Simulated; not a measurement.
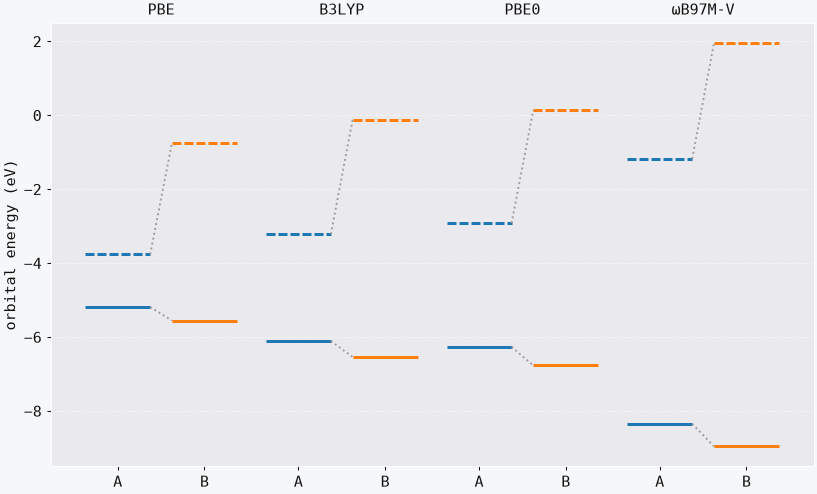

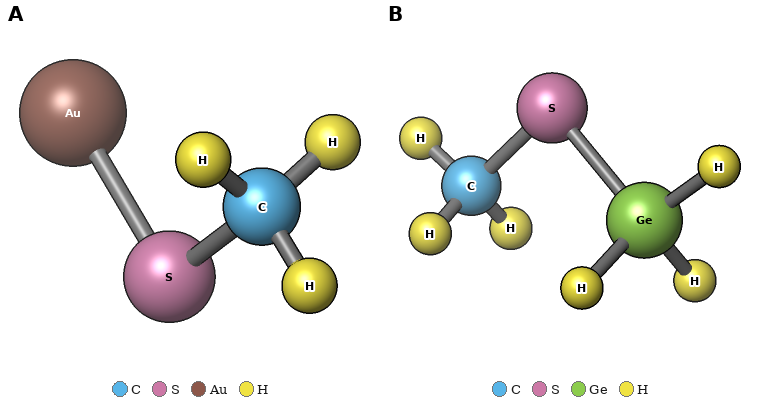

One change: A, CH₃AuS (SMILES C[S][Au]), becomes B, CH₆GeS (SMILES C[S][GeH3]). Au on S is replaced by GeH₃. HOMO (solid) and LUMO (dashed) computed in def2-TZVPP at PBE0-D4/def2-TZVP geometries, both minima by their frequencies, gas phase. Empty levels above zero depend strongly on the basis.

**What does the change do to HOMO and LUMO?**

PBE: the HOMO falls by 0.37 eV, the LUMO rises by 3.01 eV, and the separation goes from 1.43 to 4.80 eV. B3LYP: the HOMO falls by 0.43 eV, the LUMO rises by 3.09 eV, and the separation goes from 2.89 to 6.41 eV. PBE0: the HOMO falls by 0.50 eV, the LUMO rises by 3.05 eV, and the separation goes from 3.35 to 6.90 eV. ωB97M-V: the HOMO falls by 0.61 eV, the LUMO rises by 3.11 eV, and the separation goes from 7.18 to 10.90 eV.

**Do the functionals agree on the effect?**

They agree on the direction for both levels; the HOMO shift lies between −0.61 and −0.37 eV and the LUMO shift between 3.01 and 3.11 eV, while the separations themselves differ by up to 6.1 eV between functionals.

Known limits of this run: core potentials past krypton; spin-orbit coupling is left out, and with Au it can shift these values.
